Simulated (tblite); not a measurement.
Run report: CH$_{6}$BFOSi, dissociation calculation

System: CH$_{6}$BFOSi, SMILES OB([SiH3])CF.
Method: GFN2-xTB, U-SCC, ALPB solvent water (tblite 0.8.0).

The geometry comes from this level: GFN2-xTB.

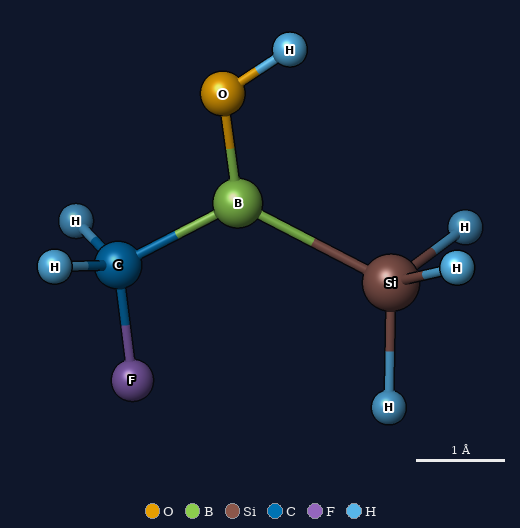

**Figure 1.** The input geometry (ball-and-stick view, seen at a tilt).

## Input file (script.py)
```python
import json
import numpy as np
from tblite.interface import Calculator
from rdkit import Chem

mol = Chem.MolFromMolFile("molecule.sdf", removeHs=False, sanitize=False)
symbols = [a.GetSymbol() for a in mol.GetAtoms()]
numbers = np.array([a.GetAtomicNum() for a in mol.GetAtoms()])
positions = mol.GetConformer().GetPositions() / 0.529177210903

def run(atoms, charge, uhf):
    tb = Calculator("GFN2-xTB", numbers[atoms], positions[atoms], charge=charge, uhf=uhf)
    tb.set("verbosity", 0)
    tb.add("spin-polarization", 1.0)
    tb.add("alpb-solvation", "water")
    return tb.singlepoint()

res = run(list(range(len(numbers))), 0, 0)
a, b = [0, 1, 2, 3, 4, 6, 7, 8, 9, 10], [5]  # atoms on either side of the bond
channels = [[0, 1, 0, 1], [1, 0, -1, 0]]  # charge and unpaired electrons of a, then of b
print(f"whole molecule: E = {res.get('energy'):.8f} Eh")
print("fragment a:", " ".join(symbols[i] for i in a), "  fragment b:", " ".join(symbols[i] for i in b))
de = []
for qa, na, qb, nb in channels:
    ea, eb = run(a, qa, na).get("energy"), run(b, qb, nb).get("energy")
    de.append(float(ea + eb - res.get("energy")))
    print(f"a({qa:+d}, {na}) + b({qb:+d}, {nb}): E(a) = {ea:.6f}, E(b) = {eb:.6f} Eh, snapping energy {de[-1] * 27.211386:.3f} eV")
out = {k: np.asarray(res.get(k)).tolist() for k in ("energy", "gradient", "charges", "dipole", "orbital-energies", "orbital-occupations")}
out.update(symbols=symbols, positions=(positions * 0.529177210903).tolist(), snap=de)
json.dump(out, open("results.json", "w"))
```

## File molecule.sdf
```

     RDKit          3D

 11 10  0  0  0  0  0  0  0  0999 V2000
   -1.7552    0.5268    0.1382 O   0  0  0  0  0  0  0  0  0  0  0  0
   -0.4997    0.0692    0.1314 B   0  0  0  0  0  0  0  0  0  0  0  0
    0.9184    0.7083   -1.0996 Si  0  0  0  0  0  4  0  0  0  0  0  0
   -0.2460   -1.0736    1.2228 C   0  0  0  0  0  0  0  0  0  0  0  0
    1.0688   -1.5176    1.2549 F   0  0  0  0  0  0  0  0  0  0  0  0
   -1.9993    1.2127   -0.4849 H   0  0  0  0  0  0  0  0  0  0  0  0
    0.9666    2.1839   -1.1129 H   0  0  0  0  0  0  0  0  0  0  0  0
    2.2748    0.2406   -0.8313 H   0  0  0  0  0  0  0  0  0  0  0  0
    0.6033    0.3470   -2.4941 H   0  0  0  0  0  0  0  0  0  0  0  0
   -0.8586   -1.9634    1.0348 H   0  0  0  0  0  0  0  0  0  0  0  0
   -0.4730   -0.7340    2.2405 H   0  0  0  0  0  0  0  0  0  0  0  0
  2  1  1  0
  3  2  1  0
  4  2  1  0
  5  4  1  0
  6  1  1  0
  7  3  1  0
  8  3  1  0
  9  3  1  0
 10  4  1  0
 11  4  1  0
M  END
$$$$
```

Hardware: 1 thread of AMD EPYC (Zen 3), 189 GiB of memory available, shared host.

Command:
```bash
python script.py
```

## Log
```
whole molecule: E = -16.98893073 Eh
fragment a: O B Si C F H H H H H   fragment b: H
a(+0, 1) + b(+0, 1): E(a) = -16.428721, E(b) = -0.428405 Eh, snapping energy 3.587 eV
a(+1, 0) + b(-1, 0): E(a) = -16.022656, E(b) = -0.877684 Eh, snapping energy 2.411 eV
```

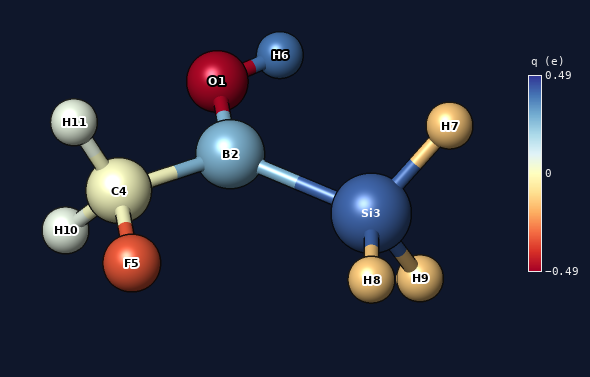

**Figure 2.** Mulliken charges, as the colour of each atom (ball-and-stick view, seen at a tilt; atoms are numbered from 1 in the order of the input). By element: O −0.47, B +0.26, Si +0.41, C +0.01, F −0.32 and H −0.14 to +0.39 e.

## Results in brief

- outcome: converged
- total energy: −16.988931 hartree
- basis functions: 31
- largest force: 0.419 eV/Å
- HOMO: −10.19 eV
- LUMO: −6.55 eV
- dipole moment: 4.02 D
- wall time: 0.74 s
- peak memory: 0.069 GiB
